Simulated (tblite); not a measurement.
Geometry relaxation, with input and output: C₆H₁₄N₂Si₂

The run: geometry relaxation of C₆H₁₄N₂Si₂. Method and program: GFN2-xTB geometry optimisation, gas phase (tblite 0.8.0).

It belongs to a series of runs on one base structure; here: constitutional isomer.

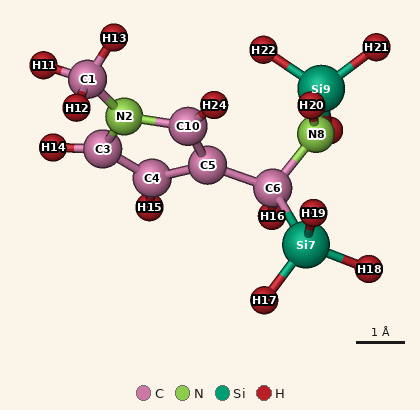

The starting structure (ball-and-stick view, seen at a tilt; atoms are numbered from 1 in the order of the input).

**Input**
```
{"job": {"kind": "relax", "xc": "GFN2-xTB", "basis": "xTB"}, "charge": 0, "multiplicity": 1}
C     -3.138100     1.559000    -0.364500
N     -2.113600     0.561800    -0.367200
C     -2.174700    -0.665900    -0.965700
C     -0.999100    -1.315600    -0.746100
C     -0.167200    -0.477000     0.061300
C      1.222700    -0.808800     0.529500
Si     1.372500    -0.994000     2.424100
N      2.180500     0.219700     0.054800
Si     2.819200     0.300400    -1.520300
C     -0.900000     0.685000     0.269100
H     -3.821700     1.381200    -1.208500
H     -3.697300     1.487500     0.581400
H     -2.689300     2.548400    -0.455400
H     -3.060400    -0.966000    -1.522800
H     -0.756700    -2.304900    -1.098200
H      1.515400    -1.789200     0.146900
H      0.439800    -2.038100     2.938000
H      2.749300    -1.412300     2.816900
H      1.064400     0.294400     3.120900
H      1.820700     1.135200     0.305400
H      3.877800     1.334200    -1.495200
H      1.736400     0.723500    -2.442500
H      3.360700    -1.020100    -1.862300
H     -0.652900     1.581300     0.808000
```

The first line tells a small driver script what to run in tblite; the rest is the geometry in Å.

Run as:
```bash
OMP_NUM_THREADS=1 python <driver script> task.json out
```

**Log**
```
step      E/eV     max force
  0    -797.42542    0.963
  1    -797.48561    0.475
  2    -797.51476    0.444
  3    -797.53800    0.391
  4    -797.55171    0.398
  5    -797.57087    0.283
  6    -797.58433    0.282
  7    -797.59711    0.269
  8    -797.60697    0.222
  9    -797.61379    0.181
 10    -797.61872    0.134
 11    -797.62303    0.180
 12    -797.62689    0.191
 13    -797.62998    0.115
 14    -797.63198    0.082
 15    -797.63331    0.084
 16    -797.63443    0.081
 17    -797.63532    0.056
 18    -797.63594    0.052
 19    -797.63642    0.046
 20    -797.63687    0.044
 21    -797.63730    0.045
 22    -797.63766    0.044
 23    -797.63793    0.035
 24    -797.63817    0.036
 25    -797.63844    0.035
 26    -797.63872    0.038
 27    -797.63894    0.036
 28    -797.63914    0.036
 29    -797.63937    0.033
 30    -797.63966    0.039
 31    -797.63999    0.041
 32    -797.64030    0.032
 33    -797.64055    0.027
 34    -797.64076    0.033
 35    -797.64092    0.027
 36    -797.64103    0.021
 37    -797.64114    0.022
 38    -797.64127    0.032
 39    -797.64144    0.041
 40    -797.64163    0.034
 41    -797.64179    0.027
 42    -797.64194    0.029
 43    -797.64210    0.036
 44    -797.64225    0.035
 45    -797.64238    0.023
 46    -797.64249    0.019
 47    -797.64259    0.027
 48    -797.64270    0.034
 49    -797.64281    0.024
 50    -797.64290    0.024
 51    -797.64299    0.025
 52    -797.64308    0.031
 53    -797.64316    0.030
 54    -797.64323    0.018
 55    -797.64328    0.018
 56    -797.64333    0.015
 57    -797.64337    0.017
 58    -797.64341    0.014
 59    -797.64346    0.018
 60    -797.64352    0.018
 61    -797.64356    0.013
 62    -797.64359    0.012
 63    -797.64361    0.010
 64    -797.64364    0.013
 65    -797.64368    0.015
 66    -797.64373    0.016
 67    -797.64376    0.013
 68    -797.64379    0.010
 69    -797.64381    0.011
 70    -797.64384    0.013
 71    -797.64385    0.013
 72    -797.64387    0.010
 73    -797.64389    0.009
```

**Trajectory as extended XYZ (Å, eV, eV/Å), 4 of the 74 frames kept, from step=0 to step=73**
```
24
Properties=species:S:1:pos:R:3:forces:R:3 step=0 energy=-797.42542
C    -3.1381    1.5590   -0.3645   -0.2820  -0.2320   0.0490
N    -2.1136    0.5618   -0.3672    0.7740  -0.3510   0.0480
C    -2.1747   -0.6659   -0.9657   -0.4000   0.5080  -0.0710
C    -0.9991   -1.3156   -0.7461    0.4850  -0.0760   0.3890
C    -0.1672   -0.4770    0.0613   -0.6240  -0.0820  -0.2520
C     1.2227   -0.8088    0.5295   -0.1310   0.5890  -0.0810
Si    1.3725   -0.9940    2.4241    0.0720   0.1390   0.8410
N     2.1805    0.2197    0.0548   -0.4600  -0.1810   0.8260
Si    2.8192    0.3004   -1.5203    0.1550   0.0090  -0.7940
C    -0.9000    0.6850    0.2691   -0.0580  -0.7750  -0.3930
H    -3.8217    1.3812   -1.2085    0.1840   0.1220   0.3020
H    -3.6973    1.4875    0.5814   -0.0540   0.2200  -0.2290
H    -2.6893    2.5484   -0.4554   -0.1070   0.0160   0.0150
H    -3.0604   -0.9660   -1.5228    0.4440   0.1330   0.2540
H    -0.7567   -2.3049   -1.0982    0.0420   0.1660   0.0820
H     1.5154   -1.7892    0.1469    0.0330   0.1650  -0.4470
H     0.4398   -2.0381    2.9380    0.2020   0.3190  -0.2530
H     2.7493   -1.4123    2.8169   -0.4010   0.1700  -0.2320
H     1.0644    0.2944    3.1209    0.0800  -0.4040  -0.3000
H     1.8207    1.1352    0.3054    0.0910  -0.1830   0.3690
H     3.8778    1.3342   -1.4952   -0.2260  -0.1930   0.0450
H     1.7364    0.7235   -2.4425    0.2800  -0.1170  -0.1540
H     3.3607   -1.0201   -1.8623   -0.0880   0.1190   0.0200
H    -0.6529    1.5813    0.8080   -0.0120  -0.0800  -0.0340
24
Properties=species:S:1:pos:R:3:forces:R:3 step=24 energy=-797.63817
C    -3.1284    1.5452   -0.3506    0.0010   0.0040   0.0100
N    -2.0957    0.5493   -0.3578   -0.0240   0.0030  -0.0030
C    -2.1669   -0.6654   -0.9590    0.0010  -0.0020   0.0060
C    -0.9994   -1.3388   -0.7235   -0.0100   0.0000  -0.0140
C    -0.1777   -0.5003    0.0611   -0.0180   0.0130   0.0040
C     1.2152   -0.7860    0.5149   -0.0060   0.0010   0.0030
Si    1.3556   -0.9800    2.4128   -0.0070  -0.0060   0.0090
N     2.1637    0.2365    0.0857    0.0190   0.0000  -0.0190
Si    2.7654    0.3066   -1.5215    0.0110   0.0020  -0.0120
C    -0.8945    0.6523    0.2720   -0.0200   0.0290  -0.0080
H    -3.8061    1.3765   -1.1873    0.0150   0.0040   0.0070
H    -3.7067    1.5093    0.5781    0.0000  -0.0140   0.0090
H    -2.6911    2.5405   -0.4435    0.0010  -0.0060  -0.0130
H    -3.0348   -0.9559   -1.5191    0.0050  -0.0100   0.0140
H    -0.7500   -2.3216   -1.0717    0.0120  -0.0100  -0.0100
H     1.5308   -1.7192    0.0373    0.0080   0.0050   0.0030
H     0.4067   -1.9958    2.8726    0.0030   0.0090  -0.0030
H     2.7290   -1.3601    2.7459   -0.0230   0.0120   0.0060
H     1.0377    0.3077    3.0421   -0.0010  -0.0180  -0.0150
H     1.9775    1.1202    0.5360   -0.0040  -0.0180   0.0260
H     3.8029    1.3365   -1.4589   -0.0030  -0.0080  -0.0110
H     1.8039    0.6546   -2.5826   -0.0040  -0.0150   0.0190
H     3.2876   -1.0340   -1.7898    0.0190   0.0160  -0.0100
H    -0.6364    1.5413    0.8142    0.0240   0.0080   0.0010
24
Properties=species:S:1:pos:R:3:forces:R:3 step=49 energy=-797.64281
C    -3.1311    1.5423   -0.3325    0.0130  -0.0070   0.0040
N    -2.0894    0.5559   -0.3553   -0.0020  -0.0080  -0.0070
C    -2.1692   -0.6662   -0.9406    0.0050  -0.0050  -0.0080
C    -0.9951   -1.3340   -0.7229   -0.0070  -0.0030   0.0040
C    -0.1616   -0.4857    0.0388   -0.0120  -0.0010  -0.0030
C     1.2261   -0.7878    0.5012   -0.0200  -0.0010  -0.0130
Si    1.3161   -0.9799    2.4014   -0.0010  -0.0010   0.0010
N     2.1986    0.2161    0.0865    0.0120  -0.0090   0.0090
Si    2.7803    0.3030   -1.5270   -0.0040   0.0100  -0.0020
C    -0.8754    0.6696    0.2486   -0.0080  -0.0010   0.0030
H    -3.8154    1.3704   -1.1631    0.0120   0.0090   0.0050
H    -3.6999    1.4946    0.6018    0.0090   0.0010   0.0040
H    -2.7026    2.5410   -0.4267   -0.0070   0.0020  -0.0010
H    -3.0485   -0.9679   -1.4764    0.0040   0.0000   0.0050
H    -0.7478   -2.3190   -1.0685   -0.0020   0.0100   0.0080
H     1.5320   -1.7261    0.0273    0.0080  -0.0020   0.0020
H     0.3617   -1.9968    2.8423   -0.0090  -0.0140  -0.0030
H     2.6817   -1.3415    2.7760    0.0100  -0.0040   0.0150
H     0.9669    0.3077    3.0111   -0.0010   0.0090   0.0030
H     2.0513    1.0898    0.5684   -0.0070   0.0070  -0.0030
H     3.7711    1.3777   -1.4815    0.0040   0.0010  -0.0140
H     1.7746    0.5987   -2.5606    0.0030  -0.0010  -0.0120
H     3.3674   -1.0074   -1.8139   -0.0010   0.0100   0.0100
H    -0.6036    1.5656    0.7731    0.0020  -0.0030  -0.0070
24
Properties=species:S:1:pos:R:3:forces:R:3 step=73 energy=-797.64389
C    -3.1194    1.5449   -0.3235    0.0010  -0.0010   0.0000
N    -2.0813    0.5559   -0.3602    0.0030  -0.0030   0.0000
C    -2.1700   -0.6715   -0.9329    0.0020  -0.0040  -0.0020
C    -0.9975   -1.3425   -0.7153    0.0000   0.0010   0.0040
C    -0.1558   -0.4898    0.0324    0.0030  -0.0010  -0.0030
C     1.2327   -0.7873    0.4955   -0.0040  -0.0020  -0.0020
Si    1.3001   -0.9848    2.3971    0.0000   0.0010   0.0070
N     2.2006    0.2236    0.0855   -0.0030  -0.0030  -0.0040
Si    2.7802    0.3105   -1.5297    0.0000   0.0010  -0.0030
C    -0.8638    0.6698    0.2356    0.0070   0.0010  -0.0010
H    -3.8124    1.3814   -1.1479    0.0000  -0.0030  -0.0060
H    -3.6777    1.4937    0.6167   -0.0060   0.0010   0.0050
H    -2.6897    2.5430   -0.4157    0.0040   0.0040  -0.0040
H    -3.0532   -0.9750   -1.4607   -0.0040   0.0000   0.0040
H    -0.7561   -2.3320   -1.0515   -0.0040   0.0080   0.0020
H     1.5462   -1.7230    0.0218    0.0020  -0.0010   0.0000
H     0.3415   -2.0088    2.8139   -0.0030  -0.0030  -0.0020
H     2.6572   -1.3432    2.8058    0.0060   0.0000  -0.0050
H     0.9341    0.3000    3.0038   -0.0010   0.0010   0.0000
H     2.0387    1.0989    0.5605   -0.0040  -0.0040   0.0020
H     3.7520    1.4031   -1.5006   -0.0030  -0.0010   0.0000
H     1.7721    0.5745   -2.5701    0.0040   0.0000   0.0020
H     3.3923   -0.9918   -1.7996    0.0020   0.0040   0.0030
H    -0.5828    1.5705    0.7465   -0.0030   0.0040   0.0020
```

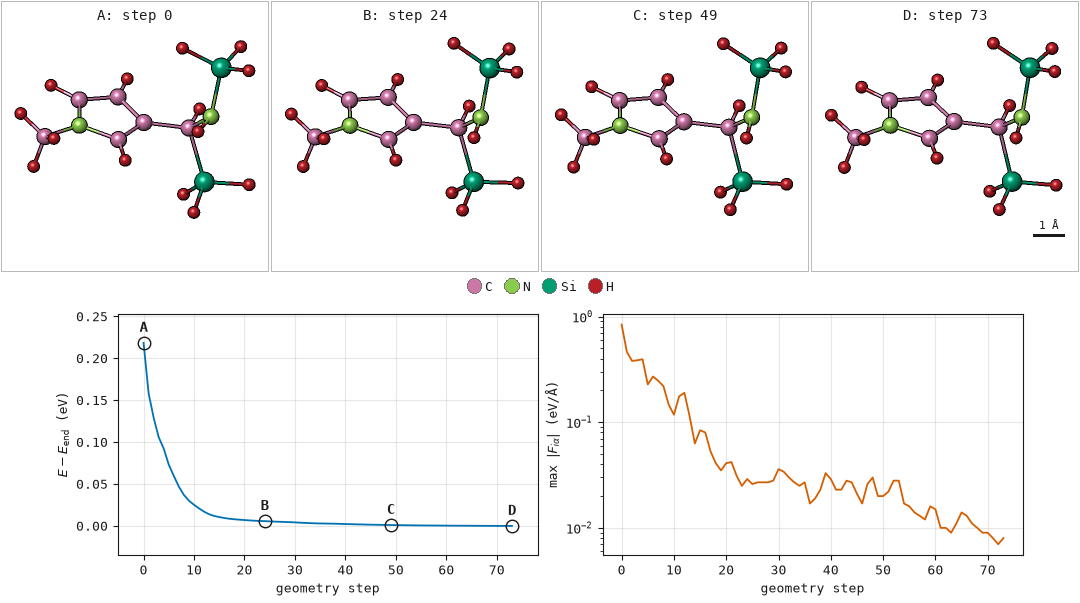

Frames of the relaxation (ball-and-stick view, seen at a tilt) above the curves, on which the letters mark them (steps are counted from 0).

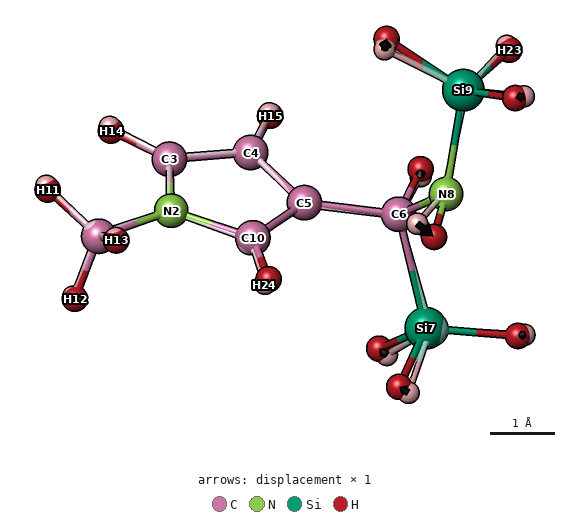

Start (faint) and end (solid) with the displacements as black arrows, at true length (ball-and-stick view, seen at a tilt). The two geometries are laid on each other by the best rigid fit. After 73 geometry steps the energy has fallen by 0.218 eV. The largest force component goes from 0.84 to 0.008 eV/Å. The atom that moves furthest after the best rigid fit is H20 (0.34 Å). Largest moves by element: H 0.34 Å, Si 0.08 Å, C 0.05 Å, N 0.04 Å. Distances before and after: Si7–H19 1.497 → 1.467 Å, Si7–H17 1.491 → 1.463 Å, C6–N8 1.483 → 1.458 Å, C4–C5 1.431 → 1.412 Å. Among the angles that change: Si9–N8–H20 108.6° → 116.9°, N8–Si9–H22 108.4° → 116.3°, Si7–C6–H16 103.9° → 109.4°. (Atoms are counted from 1 in the order of the input.)

**Summary**

```tsv
quantity	value
outcome	converged
total energy	−797.6439 eV
hardware	1 CPU thread, shared host
wall time	0.81 s
peak memory	0.18 GiB
```

Hardware: one thread of Arm Neoverse V1. The machine was shared with other jobs.
